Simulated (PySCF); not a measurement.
**C$_{7}$H$_{8}$FN (SMILES NCc1cccc(F)c1): density, localisation and related maps**

Input

```
{"job": {"xc": "wB97X-D", "basis": "pcSseg-1", "solvent": "chloroform", "kind": "nmr", "pop": true}, "charge": 0, "multiplicity": 1}
N      2.722089    -0.135058     0.280167
C      1.762095    -0.241683    -0.804746
C      0.315831    -0.093148    -0.389418
C     -0.431636    -1.204413     0.019163
C     -1.738098    -1.052648     0.480205
C     -2.325646     0.209571     0.542163
C     -1.577107     1.305907     0.130809
F     -2.124467     2.520606     0.175860
C     -0.274120     1.173661    -0.331056
H      2.617133     0.765348     0.745632
H      2.517070    -0.835565     0.991240
H      1.900371    -1.217896    -1.296712
H      2.005848     0.521902    -1.561223
H      0.015903    -2.201200    -0.030883
H     -2.312158    -1.928520     0.792577
H     -3.347719     0.356961     0.895676
H      0.267613     2.068207    -0.649363
```

Launched as:

```sh
OMP_NUM_THREADS=1 python ens_run.py task.json out
```

Geometry: PBE0-D3(BJ)/def2-SVP.

All numbers below come from wB97X-D/pcSseg-1, SCF density, in a chloroform solvent model, non-relativistic (PySCF).

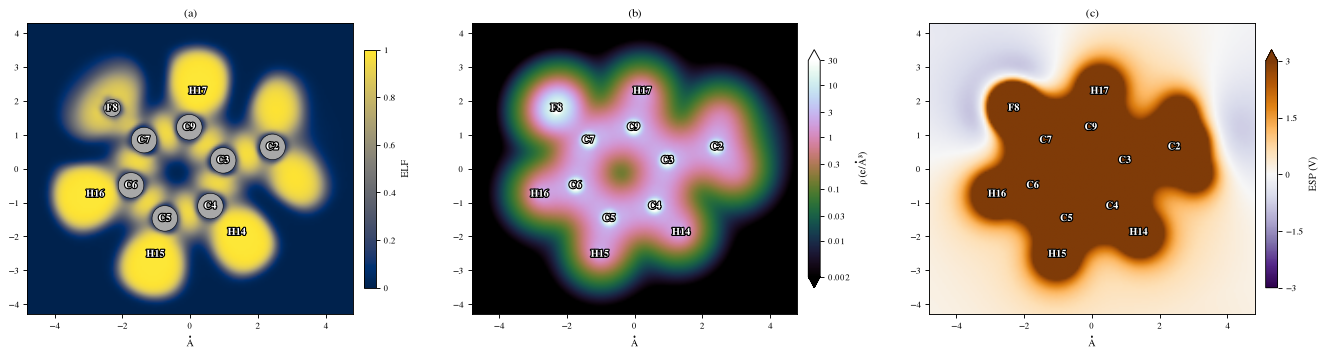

Figure 1. (a) ELF; (b) electron density; (c) molecular electrostatic potential on the plane of atoms C3, C4 and C5. Grey discs cover the atomic cores in the ELF map.

Interpret the plot.

Answer.
- Atoms in the plane: C, F and H.
- C–F (1.33 Å): ρ at the midpoint is about 2.3 e/Å³; the ELF peaks at about 0.85 between the atoms: a polar covalent bond.
- C–C (1.39 Å): ρ at the midpoint is about 2.1 e/Å³; the ELF peaks at about 0.95 between the atoms (a covalent bond).
- C–C (1.51 Å): ρ at the midpoint is about 1.7 e/Å³; the ELF peaks at about 0.95 between the atoms (a shared electron pair).
- C–H (1.09 Å): the density is about 2 e/Å³ at the midpoint; the ELF climbs to about 1 towards the hydrogen, as it does in any bond to H: a covalent bond by its length.
- The ELF also peaks beside F8, away from the bonds: lone-pair regions.
- In this plane, outside the dense part of the molecule, the potential is most negative (−0.9 V) near F8.

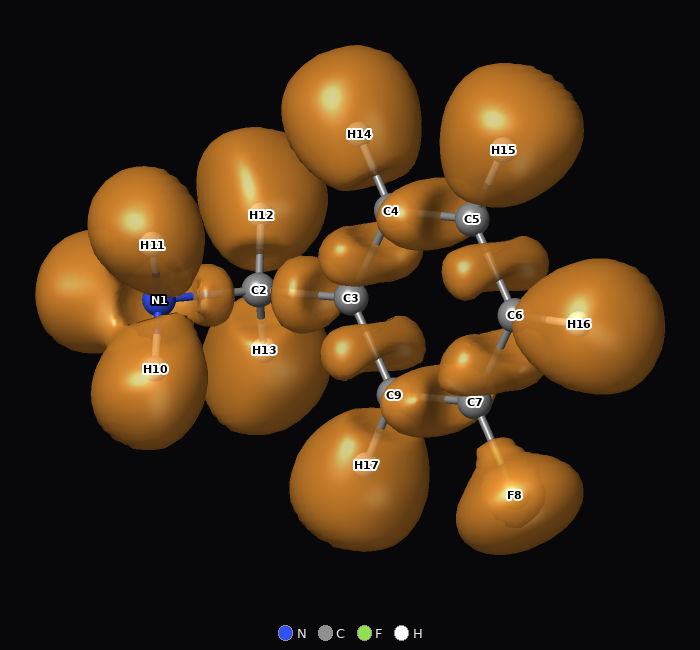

Figure 2. Isosurface of the ELF at 0.75 (orange), seen at an oblique angle. Core shells and regions of very low density are left out.

Where are the electrons localised?

Answer. The ELF exceeds this value in seven regions between bonded C–C atoms (shared pairs), six regions around hydrogen nuclei, one region on F in which the atom's valence shell and bonds are merged and one joined region spread over several atoms (H, N), in which their bonds and any lone pairs are merged.

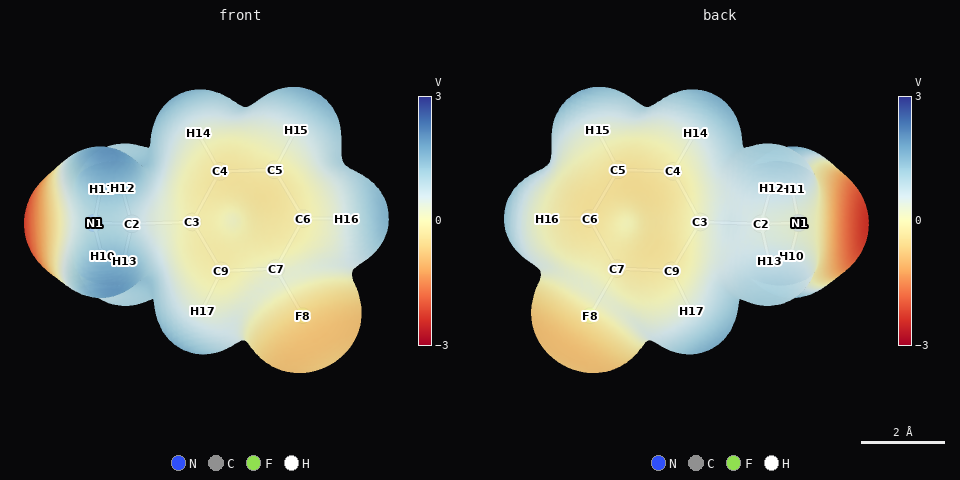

Figure 3. The electrostatic potential painted on the density surface at 0.004 e/bohr³, seen from the front and from behind; the colour scale runs from red (negative) to blue (positive).

Which sites attract a positive test charge, and which a negative one?

Answer. A positive charge is drawn to the negative regions and a negative charge to the positive ones. The most negative region (about −2.3 V) lies over N1, the most positive (about +2.0 V) over H10 and H11. N1 is a likely acceptor of a hydrogen bond.

How polar is the molecule by this calculation?

Answer. Its dipole moment is 1.63 D.

Run time: the wB97X-D/pcSseg-1 NMR shielding run behind this (17 atoms in its input) took 45 s on one thread of Arm Neoverse V1, with a peak memory of 1.3 GiB. The host was shared with other jobs.
